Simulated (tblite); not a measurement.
## Run report: C₄H₈O₂Si, geometry relaxation (part 1 of 3)

The run: geometry relaxation of C₄H₈O₂Si. Method and program: GFN2-xTB geometry optimisation, gas phase (tblite 0.8.0).

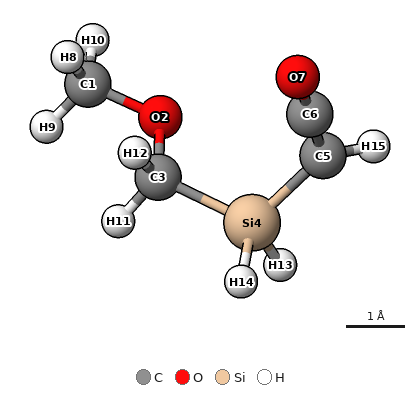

**Figure 1.** The structure as given in the input (ball-and-stick view, seen at a tilt; atoms are numbered from 1 in the order of the input). Bond lengths as drawn: C–C 1.29 Å, C–H 1.08 to 1.10 Å, C–O 1.18 to 1.46 Å, C–Si 1.79 to 1.87 Å and H–Si 1.48 to 1.49 Å.

## Input file
```
{"job": {"kind": "relax", "xc": "GFN2-xTB", "basis": "xTB"}, "charge": 0, "multiplicity": 1}
C     -2.501600     0.538500    -0.316700
O     -1.248800    -0.017900    -0.646900
C     -0.499500    -0.391300     0.544800
Si     1.214300    -1.078800     0.230600
C      2.258800     0.038200    -0.707100
C      2.493200     1.216400    -0.237800
O      2.713400     2.288000     0.201400
H     -2.377300     1.462300     0.272900
H     -3.115200    -0.182000     0.238900
H     -3.026800     0.788800    -1.244600
H     -1.090300    -1.139400     1.091500
H     -0.412000     0.495000     1.181300
H      1.114900    -2.377500    -0.478300
H      1.866500    -1.388500     1.539400
H      2.605800    -0.243500    -1.691400
```

The first line tells a small driver script what to run in tblite; the rest is the geometry in Å.

Machine: 1 CPU thread, shared host.

Run as:
```bash
OMP_NUM_THREADS=1 python <driver script> task.json out
```

## The program's output
```
step      E/eV     max force
  0    -610.68231    2.580
  1    -610.76536    4.059
  2    -610.78495    3.385
  3    -610.84213    0.500
  4    -610.85170    0.315
  5    -610.86683    0.433
  6    -610.87767    0.318
  7    -610.88203    0.248
  8    -610.88819    0.242
  9    -610.89382    0.236
 10    -610.89879    0.186
 11    -610.90178    0.137
 12    -610.90395    0.139
 13    -610.90589    0.163
 14    -610.90775    0.136
 15    -610.90927    0.106
 16    -610.91063    0.120
 17    -610.91220    0.171
 18    -610.91417    0.187
 19    -610.91621    0.144
 20    -610.91793    0.137
 21    -610.91934    0.099
 22    -610.92075    0.133
 23    -610.92234    0.136
 24    -610.92395    0.104
 25    -610.92534    0.087
 26    -610.92639    0.079
 27    -610.92714    0.079
 28    -610.92771    0.055
 29    -610.92828    0.062
 30    -610.92892    0.066
 31    -610.92956    0.082
 32    -610.93008    0.065
 33    -610.93046    0.050
 34    -610.93073    0.048
 35    -610.93095    0.038
 36    -610.93115    0.043
 37    -610.93133    0.045
 38    -610.93153    0.040
 39    -610.93176    0.040
 40    -610.93197    0.033
 41    -610.93210    0.032
 42    -610.93219    0.033
 43    -610.93230    0.035
 44    -610.93249    0.037
 45    -610.93276    0.048
 46    -610.93305    0.045
 47    -610.93327    0.033
 48    -610.93346    0.036
 49    -610.93366    0.036
 50    -610.93388    0.034
 51    -610.93408    0.032
 52    -610.93425    0.037
 53    -610.93442    0.037
 54    -610.93462    0.031
 55    -610.93478    0.029
 56    -610.93489    0.029
 57    -610.93496    0.030
 58    -610.93509    0.031
 59    -610.93529    0.042
 60    -610.93559    0.047
 61    -610.93586    0.038
 62    -610.93605    0.028
 63    -610.93620    0.031
 64    -610.93641    0.037
 65    -610.93671    0.042
 66    -610.93700    0.043
 67    -610.93724    0.043
 68    -610.93747    0.052
 69    -610.93779    0.058
 70    -610.93826    0.057
 71    -610.93876    0.117
 72    -610.93903    0.069
 73    -610.93949    0.063
 74    -610.93987    0.076
 75    -610.94049    0.059
 76    -610.94123    0.047
 77    -610.94208    0.096
 78    -610.94268    0.171
 79    -610.94195    0.341
 80    -610.94392    0.107
 81    -610.94466    0.064
 82    -610.94815    0.284
 83    -610.95054    0.244
 84    -610.95245    0.107
 85    -610.94995    0.494
 86    -610.95403    0.114
 87    -610.95474    0.086
 88    -610.95571    0.273
 89    -610.95661    0.077
 90    -610.95712    0.068
 91    -610.95852    0.095
 92    -610.95946    0.087
 93    -610.96084    0.098
 94    -610.96178    0.114
 95    -610.96261    0.133
 96    -610.96331    0.104
 97    -610.96395    0.109
 98    -610.96456    0.042
 99    -610.96494    0.055
100    -610.96521    0.054
101    -610.96553    0.073
102    -610.96591    0.087
103    -610.96623    0.104
104    -610.96650    0.124
105    -610.96678    0.105
106    -610.96719    0.130
107    -610.96793    0.059
108    -610.96842    0.161
109    -610.96912    0.094
110    -610.96966    0.031
111    -610.96984    0.060
112    -610.96991    0.095
113    -610.97002    0.025
114    -610.97007    0.020
115    -610.97016    0.019
116    -610.97024    0.023
117    -610.97031    0.024
118    -610.97037    0.028
119    -610.97044    0.031
120    -610.97056    0.035
121    -610.97077    0.055
122    -610.97111    0.069
123    -610.97150    0.069
124    -610.97198    0.089
125    -610.97252    0.077
126    -610.97337    0.083
127    -610.97391    0.103
128    -610.97474    0.117
129    -610.97528    0.068
130    -610.97592    0.074
131    -610.97667    0.058
132    -610.97719    0.051
133    -610.97793    0.077
134    -610.97849    0.091
135    -610.97924    0.075
136    -610.97991    0.054
137    -610.97921    0.205
138    -610.98065    0.043
139    -610.98087    0.037
140    -610.98118    0.065
141    -610.98136    0.027
142    -610.98145    0.015
143    -610.98154    0.024
144    -610.98157    0.026
145    -610.98161    0.017
146    -610.98166    0.020
147    -610.98171    0.018
148    -610.98178    0.023
149    -610.98185    0.018
150    -610.98190    0.012
151    -610.98192    0.012
152    -610.98194    0.012
153    -610.98195    0.009
```

## Trajectory as extended XYZ (Å, eV, eV/Å), 32 of the 154 frames kept, from step=0 to step=153
```
15
Properties=species:S:1:pos:R:3:forces:R:3 step=0 energy=-610.68231
C    -2.5016    0.5385   -0.3167    0.1520   0.0390  -0.1440
O    -1.2488   -0.0179   -0.6469    0.4740  -0.1840   0.7500
C    -0.4995   -0.3913    0.5448   -1.2860   0.4330  -0.4490
Si    1.2143   -1.0788    0.2306   -0.5120  -2.3490   0.9370
C     2.2588    0.0382   -0.7071    1.1700   1.3840  -1.2690
C     2.4932    1.2164   -0.2378    0.5630   1.6730   0.1640
O     2.7134    2.2880    0.2014   -0.3640  -1.5300  -0.4520
H    -2.3773    1.4623    0.2729   -0.0580  -0.2020  -0.0100
H    -3.1152   -0.1820    0.2389    0.0380   0.0730   0.0940
H    -3.0268    0.7888   -1.2446    0.2660  -0.0960   0.0580
H    -1.0903   -1.1394    1.0915   -0.0360   0.1110   0.0870
H    -0.4120    0.4950    1.1813   -0.1120   0.0890   0.1410
H     1.1149   -2.3775   -0.4783    0.0130   0.2900   0.0230
H     1.8665   -1.3885    1.5394   -0.2930   0.1490  -0.1850
H     2.6058   -0.2435   -1.6914   -0.0150   0.1190   0.2550
15
Properties=species:S:1:pos:R:3:forces:R:3 step=5 energy=-610.86683
C    -2.4918    0.5347   -0.3198    0.0410  -0.0120   0.0010
O    -1.2366   -0.0217   -0.6267    0.0940  -0.0570   0.0750
C    -0.5295   -0.3842    0.5467    0.0060  -0.0480   0.1280
Si    1.2059   -1.1318    0.2425   -0.0250   0.0160  -0.0860
C     2.2725    0.0667   -0.7273    0.0820   0.0570  -0.2780
C     2.5178    1.2465   -0.2703   -0.0630  -0.3630  -0.2280
O     2.7071    2.2824    0.2151    0.0730   0.3410   0.1660
H    -2.3803    1.4507    0.2746    0.0080  -0.0030   0.0280
H    -3.1101   -0.1751    0.2447    0.0100  -0.0120   0.0280
H    -3.0027    0.7803   -1.2492    0.1460  -0.0570  -0.0830
H    -1.1101   -1.1314    1.1066   -0.1410   0.0870   0.1010
H    -0.4236    0.5004    1.1927   -0.0650  -0.0140   0.0650
H     1.1127   -2.3874   -0.4949   -0.0120  -0.0310  -0.1070
H     1.8474   -1.3830    1.5444   -0.1450   0.0120   0.0340
H     2.6169   -0.2393   -1.7011   -0.0080   0.0850   0.1560
15
Properties=species:S:1:pos:R:3:forces:R:3 step=10 energy=-610.89879
C    -2.4715    0.5259   -0.3196    0.0170  -0.0170  -0.0120
O    -1.2139   -0.0380   -0.5968   -0.0510   0.0300  -0.0140
C    -0.5331   -0.3958    0.5887   -0.0460   0.0430   0.0100
Si    1.1992   -1.1267    0.2163   -0.0990  -0.0290   0.0900
C     2.2653    0.0825   -0.7625   -0.1230  -0.0420   0.1330
C     2.5194    1.2526   -0.2878    0.0270   0.1440   0.0500
O     2.7110    2.2846    0.2176   -0.0320  -0.1390  -0.0830
H    -2.3749    1.4455    0.2773    0.0310  -0.0390  -0.0800
H    -3.1022   -0.1766    0.2461    0.0230   0.0170  -0.0820
H    -2.9440    0.7570   -1.2738    0.0470  -0.0200   0.0390
H    -1.1571   -1.1070    1.1501    0.0880  -0.0770   0.0690
H    -0.4405    0.4972    1.2240    0.0810   0.0180   0.0840
H     1.1086   -2.3854   -0.5331   -0.0070   0.1330  -0.0280
H     1.7910   -1.3775    1.5451   -0.0060  -0.0120  -0.0630
H     2.6383   -0.2301   -1.7136    0.0510  -0.0090  -0.1140
15
Properties=species:S:1:pos:R:3:forces:R:3 step=15 energy=-610.90927
C    -2.4624    0.5209   -0.3254   -0.0110   0.0100  -0.0270
O    -1.2057   -0.0435   -0.5817    0.0320  -0.0240   0.0570
C    -0.5403   -0.3918    0.6130    0.0610  -0.0170   0.0440
Si    1.1778   -1.1204    0.2202    0.1030  -0.0140  -0.0200
C     2.2448    0.0798   -0.7656    0.0150   0.0240  -0.0200
C     2.5130    1.2484   -0.2935   -0.0360  -0.0210   0.0080
O     2.7107    2.2793    0.2073    0.0040   0.0470   0.0000
H    -2.3651    1.4424    0.2623   -0.0220   0.0310   0.0010
H    -3.1003   -0.1792    0.2295   -0.0340  -0.0030  -0.0060
H    -2.9182    0.7469   -1.2850   -0.0220   0.0160  -0.0690
H    -1.1492   -1.1130    1.1807    0.0150   0.0240   0.0070
H    -0.4292    0.4976    1.2532   -0.0410   0.0050   0.0030
H     1.1013   -2.3537   -0.5590   -0.0570   0.0020  -0.0520
H     1.7745   -1.3830    1.5378    0.0520  -0.0430   0.0320
H     2.6438   -0.2224   -1.7157   -0.0590  -0.0370   0.0400
15
Properties=species:S:1:pos:R:3:forces:R:3 step=20 energy=-610.91793
C    -2.4557    0.5181   -0.3401    0.0410  -0.0170   0.0330
O    -1.1902   -0.0548   -0.5523   -0.0070   0.0040  -0.0510
C    -0.5271   -0.3903    0.6506   -0.0490   0.0110  -0.0340
Si    1.1868   -1.1253    0.2287   -0.0790   0.0210   0.0210
C     2.2274    0.0859   -0.7660    0.0400  -0.0030   0.0280
C     2.5000    1.2540   -0.2974    0.0190   0.0290  -0.0030
O     2.7068    2.2870    0.1956   -0.0240   0.0330   0.0000
H    -2.3683    1.4465    0.2405   -0.0380  -0.0080  -0.0120
H    -3.1116   -0.1755    0.2038   -0.0060   0.0300  -0.0120
H    -2.8929    0.7399   -1.3149    0.1140  -0.0490   0.0570
H    -1.1292   -1.1153    1.2186   -0.0200   0.0130   0.0140
H    -0.4305    0.5029    1.2873    0.0110  -0.0080  -0.0150
H     1.0664   -2.3197   -0.6084   -0.0290   0.0070   0.0420
H     1.7894   -1.4125    1.5416    0.0540  -0.0640  -0.0490
H     2.6244   -0.2328   -1.7095   -0.0270   0.0000  -0.0180
15
Properties=species:S:1:pos:R:3:forces:R:3 step=25 energy=-610.92534
C    -2.4396    0.5118   -0.3452   -0.0410   0.0170  -0.0360
O    -1.1758   -0.0657   -0.5319   -0.0140   0.0080   0.0530
C    -0.5262   -0.3887    0.6791    0.0300  -0.0050   0.0490
Si    1.1794   -1.1215    0.2378    0.0550  -0.0350  -0.0010
C     2.2258    0.0908   -0.7550   -0.0210  -0.0040   0.0390
C     2.4937    1.2664   -0.3025   -0.0060   0.0240   0.0170
O     2.6938    2.3051    0.1833   -0.0140  -0.0210  -0.0280
H    -2.3799    1.4501    0.2218    0.0610  -0.0180   0.0120
H    -3.1231   -0.1672    0.1817    0.0430  -0.0320   0.0130
H    -2.8340    0.7186   -1.3363   -0.0460   0.0200  -0.0710
H    -1.1256   -1.1090    1.2547   -0.0460  -0.0040  -0.0140
H    -0.4307    0.5070    1.3093    0.0130   0.0430  -0.0020
H     1.0220   -2.2871   -0.6342   -0.0220  -0.0030   0.0500
H     1.8201   -1.4639    1.5214   -0.0020  -0.0230  -0.0720
H     2.5956   -0.2387   -1.7059    0.0110   0.0350  -0.0080
15
Properties=species:S:1:pos:R:3:forces:R:3 step=30 energy=-610.92892
C    -2.4348    0.5098   -0.3554    0.0460  -0.0170   0.0050
O    -1.1676   -0.0701   -0.5166    0.0530  -0.0100  -0.0290
C    -0.5240   -0.3857    0.7022   -0.0080   0.0090  -0.0210
Si    1.1781   -1.1248    0.2427   -0.0370   0.0200  -0.0230
C     2.2223    0.0926   -0.7442   -0.0070   0.0100  -0.0340
C     2.4848    1.2731   -0.3007   -0.0260  -0.0470  -0.0250
O     2.6846    2.3174    0.1713    0.0010   0.0330   0.0130
H    -2.3722    1.4473    0.2119   -0.0020   0.0130  -0.0100
H    -3.1189   -0.1693    0.1700   -0.0050  -0.0070  -0.0100
H    -2.8141    0.7116   -1.3563   -0.0110   0.0020   0.0400
H    -1.1322   -1.1044    1.2726    0.0130   0.0500   0.0140
H    -0.4257    0.5180    1.3224   -0.0090  -0.0270   0.0020
H     0.9906   -2.2763   -0.6359   -0.0230  -0.0510  -0.0090
H     1.8422   -1.5012    1.4975    0.0190  -0.0210   0.0350
H     2.5823   -0.2301   -1.7034   -0.0020   0.0420   0.0510
15
Properties=species:S:1:pos:R:3:forces:R:3 step=35 energy=-610.93095
C    -2.4241    0.5062   -0.3592   -0.0070   0.0080   0.0040
O    -1.1556   -0.0714   -0.5170   -0.0180   0.0140  -0.0020
C    -0.5216   -0.3825    0.7076    0.0100   0.0010  -0.0070
Si    1.1738   -1.1306    0.2413    0.0080  -0.0330   0.0110
C     2.2131    0.0958   -0.7408   -0.0290   0.0030   0.0130
C     2.4747    1.2770   -0.2990   -0.0140   0.0270   0.0220
O     2.6783    2.3243    0.1658   -0.0150  -0.0130  -0.0030
H    -2.3645    1.4456    0.2061    0.0010  -0.0050   0.0040
H    -3.1107   -0.1733    0.1637    0.0250  -0.0010   0.0070
H    -2.8103    0.7096   -1.3566    0.0250  -0.0080  -0.0040
H    -1.1379   -1.0893    1.2822    0.0090  -0.0120  -0.0040
H    -0.4246    0.5210    1.3269    0.0230   0.0180  -0.0190
H     0.9700   -2.2870   -0.6319   -0.0070   0.0100   0.0010
H     1.8531   -1.5219    1.4876   -0.0170   0.0070  -0.0070
H     2.5817   -0.2154   -1.6985    0.0060  -0.0170  -0.0160
15
Properties=species:S:1:pos:R:3:forces:R:3 step=39 energy=-610.93176
C    -2.4172    0.5054   -0.3614    0.0120  -0.0040  -0.0060
O    -1.1484   -0.0712   -0.5129    0.0250  -0.0100   0.0010
C    -0.5164   -0.3803    0.7134   -0.0090   0.0080   0.0080
Si    1.1721   -1.1385    0.2433   -0.0160   0.0320  -0.0180
C     2.1988    0.0986   -0.7372    0.0240   0.0000  -0.0210
C     2.4617    1.2800   -0.2960   -0.0140  -0.0260  -0.0080
O     2.6689    2.3293    0.1617   -0.0200   0.0210   0.0180
H    -2.3616    1.4461    0.2012   -0.0020   0.0000   0.0100
H    -3.1029   -0.1758    0.1590   -0.0040   0.0040   0.0140
H    -2.7945    0.7041   -1.3627   -0.0070   0.0040  -0.0080
H    -1.1338   -1.0833    1.2917   -0.0020   0.0010  -0.0100
H    -0.4163    0.5265    1.3272    0.0270   0.0070  -0.0080
H     0.9507   -2.2837   -0.6369    0.0010  -0.0240  -0.0170
H     1.8575   -1.5375    1.4808    0.0010  -0.0090   0.0280
H     2.5768   -0.2118   -1.6931   -0.0150  -0.0040   0.0180
15
Properties=species:S:1:pos:R:3:forces:R:3 step=44 energy=-610.93249
C    -2.4134    0.5055   -0.3608   -0.0100   0.0060   0.0040
O    -1.1436   -0.0686   -0.5182   -0.0280   0.0160  -0.0060
C    -0.5124   -0.3779    0.7077    0.0030   0.0030  -0.0100
Si    1.1718   -1.1422    0.2396    0.0110  -0.0310   0.0170
C     2.1966    0.0985   -0.7376    0.0070  -0.0100   0.0130
C     2.4529    1.2802   -0.2937    0.0000   0.0240   0.0130
O     2.6542    2.3293    0.1679   -0.0290  -0.0200  -0.0030
H    -2.3588    1.4450    0.2053    0.0120  -0.0050  -0.0140
H    -3.0950   -0.1766    0.1657    0.0090   0.0030  -0.0160
H    -2.7980    0.7054   -1.3599    0.0070  -0.0060   0.0180
H    -1.1339   -1.0772    1.2851    0.0010   0.0110   0.0180
H    -0.4031    0.5309    1.3168    0.0020  -0.0010   0.0120
H     0.9506   -2.2954   -0.6345    0.0140   0.0230   0.0050
H     1.8509   -1.5367    1.4851   -0.0090  -0.0020  -0.0170
H     2.5768   -0.2122   -1.6905    0.0100  -0.0100  -0.0330
15
Properties=species:S:1:pos:R:3:forces:R:3 step=49 energy=-610.93366
C    -2.4006    0.5044   -0.3650    0.0010   0.0080   0.0030
O    -1.1294   -0.0665   -0.5130    0.0160  -0.0100   0.0090
C    -0.5008   -0.3702    0.7160   -0.0020  -0.0020   0.0090
Si    1.1715   -1.1535    0.2404   -0.0010   0.0200  -0.0060
C     2.1932    0.0941   -0.7322    0.0050  -0.0100  -0.0160
C     2.4252    1.2821   -0.2910   -0.0120  -0.0310  -0.0130
O     2.6040    2.3342    0.1728   -0.0140   0.0010   0.0060
H    -2.3480    1.4456    0.1957   -0.0110   0.0270   0.0120
H    -3.0833   -0.1773    0.1585   -0.0080  -0.0080   0.0140
H    -2.7797    0.6980   -1.3662   -0.0060   0.0090  -0.0190
H    -1.1296   -1.0545    1.3033    0.0020   0.0010   0.0030
H    -0.3743    0.5408    1.3189   -0.0220   0.0080  -0.0180
H     0.9329   -2.2893   -0.6478    0.0110  -0.0160  -0.0110
H     1.8486   -1.5659    1.4780    0.0210  -0.0140   0.0160
H     2.5661   -0.2140   -1.6902    0.0190   0.0180   0.0130
15
Properties=species:S:1:pos:R:3:forces:R:3 step=54 energy=-610.93462
C    -2.3975    0.5090   -0.3626   -0.0020  -0.0030  -0.0020
O    -1.1259   -0.0619   -0.5181   -0.0230   0.0030  -0.0010
C    -0.4941   -0.3654    0.7093   -0.0030   0.0070  -0.0020
Si    1.1750   -1.1612    0.2390    0.0000  -0.0180   0.0030
C     2.1980    0.0846   -0.7346   -0.0110   0.0040  -0.0010
C     2.4053    1.2754   -0.2893   -0.0050   0.0130   0.0090
O     2.5603    2.3273    0.1836   -0.0080  -0.0070  -0.0040
H    -2.3444    1.4520    0.1984   -0.0020  -0.0250  -0.0130
H    -3.0737   -0.1770    0.1661    0.0000   0.0310  -0.0040
H    -2.7851    0.7018   -1.3621    0.0160  -0.0030   0.0200
H    -1.1271   -1.0398    1.3034    0.0060  -0.0100   0.0000
H    -0.3622    0.5504    1.3033    0.0000   0.0070   0.0110
H     0.9437   -2.3012   -0.6485    0.0030   0.0100   0.0110
H     1.8463   -1.5740    1.4828    0.0020   0.0050  -0.0250
H     2.5770   -0.2121   -1.6927    0.0260  -0.0150  -0.0030
15
Properties=species:S:1:pos:R:3:forces:R:3 step=59 energy=-610.93529
C    -2.3910    0.5094   -0.3647    0.0030   0.0040   0.0030
O    -1.1212   -0.0645   -0.5107    0.0260  -0.0190   0.0020
C    -0.4891   -0.3600    0.7185    0.0070  -0.0130   0.0070
Si    1.1733   -1.1664    0.2385   -0.0030   0.0250  -0.0140
C     2.1921    0.0819   -0.7370    0.0060   0.0070  -0.0020
C     2.3849    1.2741   -0.2890    0.0040   0.0060  -0.0100
O     2.5245    2.3275    0.1853   -0.0100   0.0040   0.0030
H    -2.3408    1.4536    0.1906    0.0130   0.0370   0.0160
H    -3.0732   -0.1684    0.1635   -0.0240  -0.0180   0.0080
H    -2.7675    0.6981   -1.3674   -0.0250   0.0060  -0.0260
H    -1.1208   -1.0310    1.3180    0.0000   0.0000  -0.0020
H    -0.3541    0.5594    1.3072    0.0040  -0.0130  -0.0060
H     0.9357   -2.2962   -0.6573   -0.0150  -0.0190  -0.0030
H     1.8537   -1.5939    1.4709    0.0050   0.0060  -0.0010
H     2.5890   -0.2153   -1.6883    0.0100  -0.0100   0.0250
15
Properties=species:S:1:pos:R:3:forces:R:3 step=64 energy=-610.93641
C    -2.3878    0.5157   -0.3619   -0.0010   0.0050  -0.0010
O    -1.1207   -0.0667   -0.5127   -0.0310   0.0050   0.0030
C    -0.4804   -0.3560    0.7140   -0.0160  -0.0130  -0.0060
Si    1.1744   -1.1726    0.2288    0.0020  -0.0210   0.0030
C     2.1923    0.0785   -0.7429    0.0150  -0.0040   0.0120
C     2.3561    1.2729   -0.2897   -0.0010  -0.0010   0.0030
O     2.4586    2.3244    0.1978   -0.0050   0.0190  -0.0170
H    -2.3265    1.4633    0.1903   -0.0020  -0.0190  -0.0180
H    -3.0741   -0.1566    0.1722    0.0300   0.0200  -0.0090
H    -2.7712    0.7022   -1.3645    0.0120   0.0020   0.0310
H    -1.1115   -1.0191    1.3216   -0.0070  -0.0150   0.0150
H    -0.3370    0.5666    1.2956    0.0050  -0.0110  -0.0090
H     0.9361   -2.3134   -0.6552   -0.0170   0.0210  -0.0070
H     1.8606   -1.6029    1.4578   -0.0030   0.0110   0.0040
H     2.6267   -0.2284   -1.6732    0.0180   0.0020  -0.0040
15
Properties=species:S:1:pos:R:3:forces:R:3 step=69 energy=-610.93779
C    -2.3790    0.5220   -0.3622    0.0030  -0.0120   0.0030
O    -1.1213   -0.0800   -0.5016    0.0330  -0.0220  -0.0160
C    -0.4777   -0.3620    0.7252    0.0160   0.0040  -0.0030
Si    1.1713   -1.1798    0.2210    0.0010   0.0070   0.0030
C     2.1954    0.0757   -0.7417    0.0100  -0.0040   0.0260
C     2.3257    1.2763   -0.2931   -0.0040   0.0040   0.0000
O     2.3909    2.3332    0.1900   -0.0060  -0.0120  -0.0360
H    -2.3112    1.4741    0.1775    0.0180   0.0180   0.0250
H    -3.0737   -0.1374    0.1717   -0.0360  -0.0090   0.0440
H    -2.7539    0.7027   -1.3671   -0.0100   0.0080  -0.0330
H    -1.1035   -1.0171    1.3482   -0.0030   0.0110  -0.0330
H    -0.3212    0.5655    1.2943   -0.0130  -0.0010   0.0110
H     0.9084   -2.3062   -0.6717   -0.0040  -0.0030  -0.0220
H     1.8737   -1.6193    1.4367   -0.0080  -0.0070   0.0170
H     2.6717   -0.2398   -1.6490    0.0020   0.0180   0.0150
```

Cost: the GFN2-xTB geometry optimisation behind this (15 atoms in its input) took 1.5 s of wall time on one thread of Arm Neoverse N1, with a peak memory of 0.18 GiB. The machine was shared with other jobs.
